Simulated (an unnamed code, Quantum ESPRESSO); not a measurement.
# Mode couplings of AlAu in the L11 ordering in a second program, part 6 of 6

Each step names its level of theory.

So far, highest frequency, solved or plainly interpolated (cm⁻¹): step 4 (phonons and couplings with ph.x: Methfessel–Paxton smearing …) 304; step 6 (cutoff 408.171 eV) 304. The relaxed cell has a = 3.162, c = 12.045 Å (conventional setting).

The structure was built from a prototype and need not be the compound's stable phase.

## Step 7: Coupling and resistivity: Methfessel–Paxton smearing of 0.2 eV (continued)

Level of this step: DFT PBE, scalar-relativistic, plane waves, PAW (unnamed code).

Some points of the scattering mesh along the symmetry lines, up to three branches each (those of largest λ), at most 39 rows; the frequencies are those of the scattering step, which can differ from the solved and plainly interpolated ones; single rows converge slowly. Mode couplings:

```
    q1      q2      q3  branch  ħω (meV)     λ_q  half width (meV)
0.1667  0.1667  0.1667       1      3.26   0.215           0.00257
0.1667  0.1667  0.1667       2      3.26   0.215           0.00257
0.1667  0.1667  0.1667       3      6.07  0.0666           0.00276
0.3333  0.3333  0.3333       1      5.46   0.208           0.00697
0.3333  0.3333  0.3333       2      5.46   0.208           0.00697
0.3333  0.3333  0.3333       6     32.76  0.0495            0.0597
   0.5       0       0       1      7.34   0.102           0.00619
   0.5       0       0       2       8.4  0.0712           0.00565
   0.5       0       0       5     26.64   0.212             0.169
0.3333       0       0       1      6.65   0.122           0.00606
0.3333       0       0       2      7.81  0.0858           0.00588
0.3333       0       0       5     24.56   0.237             0.161
0.1667       0       0       1      4.21   0.282           0.00562
0.1667       0       0       3      6.67   0.149           0.00743
0.1667       0       0       5     19.98   0.215            0.0964
0.3333       0  0.3333       1       4.7   0.185           0.00459
0.3333       0  0.3333       2       5.9   0.141            0.0055
0.3333       0  0.3333       5     25.29   0.117             0.084
0.1667       0  0.1667       1      2.65   0.418           0.00331
0.1667       0  0.1667       2      4.02   0.188           0.00341
0.1667       0  0.1667       5     20.07   0.129            0.0583
```

Largest shares of lambda; single rows converge slowly. Strongest modes:

```
     q1       q2        q3  star  branch  ħω (meV)     λ_q  half width (meV)
      0  0.08333   0.08333     6       1     1.368  0.7879          0.001658
0.08333   0.1667      0.25    12       1     3.754  0.3359          0.005322
      0  0.08333    0.1667    12       1     2.996  0.3305          0.003334
      0   0.1667     -0.25    12       5     24.41   0.279            0.1869
0.08333     0.25  -0.08333    12       5     23.01  0.2603            0.1549
0.08333   0.1667     -0.25    12       5     25.37  0.2556            0.1848
0.08333   0.1667    0.1667     6       1     2.088  0.5109          0.002505
0.08333   0.1667   -0.1667    12       5     23.53  0.2548            0.1586
```

300 K. The cumulative share of the conductivity, along x by mean free path:

```
mean free path (nm)  cumulative share of the conductivity, along x
               3.98                                        0.00331
               4.47                                        0.00393
               5.01                                        0.00559
               5.62                                         0.0184
               6.31                                         0.0468
               7.08                                         0.0985
               7.94                                          0.234
               8.91                                          0.432
                 10                                          0.609
               11.2                                          0.806
               12.6                                          0.883
               14.1                                          0.961
               15.8                                          0.999
```

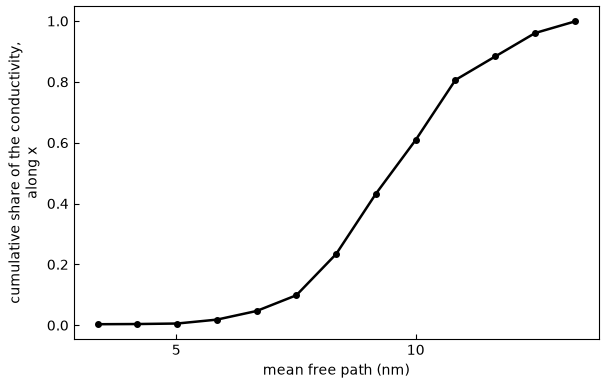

Cumulative share of the conductivity, along x against mean free path.

Resistivity by mesh:

```
    mesh  T (K)  mean rho (μΩ cm)
12x12x12     20           0.09972
12x12x12    300              8.91
12x12x12    800             24.56
   6x6x6     20            0.1084
   6x6x6    300              9.82
   6x6x6    800             27.15
   3x3x3     20            0.4973
   3x3x3    300             28.69
   3x3x3    800              56.3
```

Harmonic mean-square displacement, third of the trace. U eq, by row:

```
T (K)  Al1 U_eq (Å²)  Au2 U_eq (Å²)
    0        0.00362        0.00148
  100        0.00556        0.00437
  300        0.01318        0.01258
  600        0.02563        0.02506
```

The modes has structure finer than the step of the table below, so its rows give means over 25 cm⁻¹, whole bins alone (the curve runs from -10 to 293 cm⁻¹). Peaks (cm⁻¹: height): Al 157.6: 0.0528, 207.1: 0.035, 250.9: 0.0642; Au 56.6: 0.100.

Phonopy on the run's constants, 21x21x21 mesh, Gaussian sigma 2.2 cm⁻¹. Modes against wavenumber; means over each step; values in 1/cm⁻¹/cell:

```
wavenumber (cm⁻¹)       Al       Au
               25   6.4e-4  0.00641
               50  0.00348   0.0622
               75  0.00109   0.0405
              100   7.2e-5  0.00557
              125   1.5e-5   1.8e-6
              150   0.0266  0.00151
              175   0.0204   8.3e-4
              200   0.0233   6.7e-4
              225  0.00704   2.7e-4
              250   0.0351  0.00197
              275  0.00224   4.2e-5
```

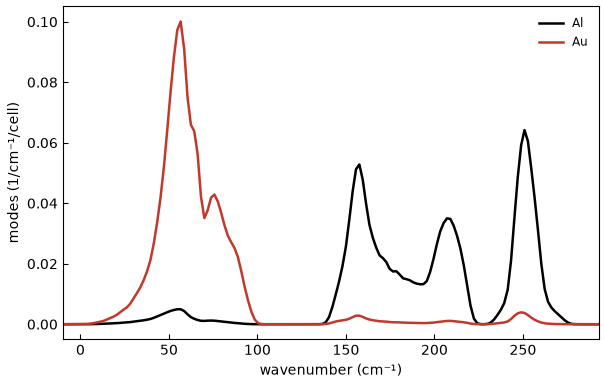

Modes, plotted against wavenumber.

The crystal's axes are tilted against x, y and z, so components by x, y and z mix them. Some states were left unconverged by the eigensolver. By its own test the run is not converged in the mesh. λ = 0.567 and 8.91 μΩ cm at 300 K. The run's own test puts 25 % between its two finest meshes on the component of the resistivity at 300 K that moves most, so it is not converged.

## Step 8: Results

| Property | Result |
| --- | --- |
| run | PBE, q 2×2×2, k 6×6×6, scattering 12×12×12 (Methfessel–Paxton smearing of 0.2 eV) |
| coupling constant λ | 0.567 |
| log mean phonon energy ħω_log | 10.9 meV |
| states at the Fermi level | 0.358 states/eV/spin/cell |
| resistivity at 300 K, principal values | 7.38, 9.68, 9.68 μΩ cm |
| Drude plasma energy | 8.62 eV |
| resistivity times mean free path | 7.96 × 10⁻¹⁶ Ω m² |
| change between its two finest scattering meshes | λ 6 %, resistivity at 300 K 25 % |
| time of that run | 44 s |
| coupling λ by Gaussian sums at 0.2 eV, Quantum ESPRESSO, GBRV, cutoff 612 eV, q 2×2×2, k 8×8×8 | 0.705 |
| coupling λ by Gaussian sums at 0.2 eV, Quantum ESPRESSO, GBRV, cutoff 408 eV, q 2×2×2, k 8×8×8 | 0.705 |

In words: On the last rung that gave a resistivity at the base settings (q 2×2×2, k 6×6×6, scattering 12×12×12), AlAu in the L11 ordering has λ = 0.57 and a phonon-limited resistivity of 8.91 μΩ cm at 300 K. Under gradient-corrected functionals ph.x can misplace modes where the density is low; no frozen-phonon run checks these frequencies. In the last run that gave them, λ from the Gaussian sums still varies by a factor of 2.4 between widths of 0.1 and 0.4 eV; these sums hold few wavevectors and leave out the zone centre. The coupling is moderate (λ = 0.57 in the run with Methfessel–Paxton smearing of 0.2 eV), so phonons raise the electrons' mass at the Fermi surface by about 57 %. Values of ρ(T) under 50 K rest on the softest modes, mostly interpolated ones, and are the least sure of the table. The high-temperature form ρ = 2π k_B T λ_tr/(ħ ε₀ ω_p²) gives 9.26 μΩ cm along x at 300 K, against 8.91 from the Boltzmann equation. The three lowest branches give 60 % of λ. By the run's own test, which takes the component that moves most, the resistivity at 300 K moves by 25 % between its two finest scattering meshes, so it is not converged. In the run quoted no mode is imaginary at the wavevectors of the 2×2×2 mesh; wavevectors off that mesh are interpolated. Only scattering by harmonic phonons counts; impurities, grain boundaries and thermal expansion are left out. Spin–orbit coupling, left out here, matters for Au. The crystal's axes are tilted against x, y and z, so components by x, y and z (plasma energy, λ_tr, Hall coefficient) mix them and can look isotropic. The structure was built by hand as an ordered model, and its stability against other phases was not tested.

Measured cost of this study's runs, whether or not they are used above (PBE, AlAu, 2 atoms), on shared hosts:

| program | run | k-mesh | cutoff | q-mesh | dense mesh | hardware | wall time |
| --- | --- | --- | --- | --- | --- | --- | --- |
| unnamed code | cell relaxation | 12×12×12 | 420 eV | – | – | 4 threads of Arm Neoverse V2 | 4.5 s |
| unnamed code | DFPT phonons and electron-phonon coupling | 6×6×6 | 420 eV | 2×2×2 | 12×12×12 | 4 threads of Arm Neoverse V2 | 44 s |

Each time is that of one step. Some steps read the files of earlier runs, which need not all be listed here.

[Logs are printed without paths, hosts, clocks, repeated set-up lines and the standing remarks that a program may print on its own settings, such as how far it seeks lower states.]

[Hosts, paths, dates, database ids (printed as entryN), source tags and the programs' standing remarks are cut or masked in the printed files.]

[This study's Quantum ESPRESSO runs used version 7.5.]
